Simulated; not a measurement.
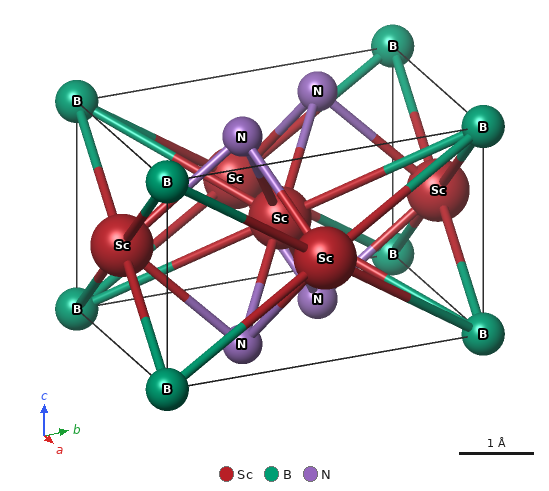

The crystal in a ball-and-stick representation, seen slightly off an axis. One conventional unit cell is outlined, and atoms on its boundary appear in each equivalent place. Cell: a = 5.82 Å, b = 5.82 Å, c = 2.89 Å, α = 90.00°, β = 90.00°, γ = 120.00°.

It derives from a structure type filled with these elements by a generator (whether the compound takes this form wasn't checked). Earlier steps of the study, as a rule a relaxation of our own, may have changed the cell and positions, so they can lie some per cent off the listed ones. It was run through an electronic-structure code as a DFT input.

> Describe the crystal.

The solid is Sc$_{3}$BN$_{2}$. Space group: P6/mmm (No. 191). Lattice: primitive hexagonal. Prototype: CeCo₃B₂ type. One cell contains 3 Sc, 1 B, 2 N, 6 atoms in all.

Run with an electronic-structure code, DFT PBE, scalar-relativistic, plane waves, PAW and these settings: 420 eV cutoff, k-point mesh 12×12×12, Gaussian smearing of 0.1 eV, no spin polarisation.

> Is it conducting or gapped at this level?

A metal: bands cross the Fermi level.

> How charged are the atoms, by the Bader scheme?

Sc +1.59 e; B -1.10 e; N -1.84 e.

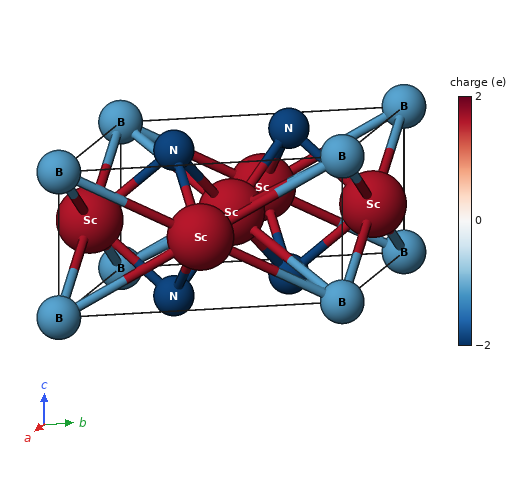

The atoms coloured by those charges. The run's cell of 6 atoms is drawn.

> Are forces and stress small enough to call this relaxed?

Yes. All forces vanish to within 0.01 eV/Å. The pressure is 0.0 GPa, close to zero.

Cost: the PBE single point behind this (6 atoms in its input) took 3.1 min of wall time on one thread of AMD EPYC (Zen 3), with a peak memory of 0.71 GiB. Launch command: `dft run input.yaml --threads 1 --pin off --max-ram 2560MiB --backend cpu --events-out ev --progress --plain --runs-dir out`. The host was shared with other jobs. The program was a development build.
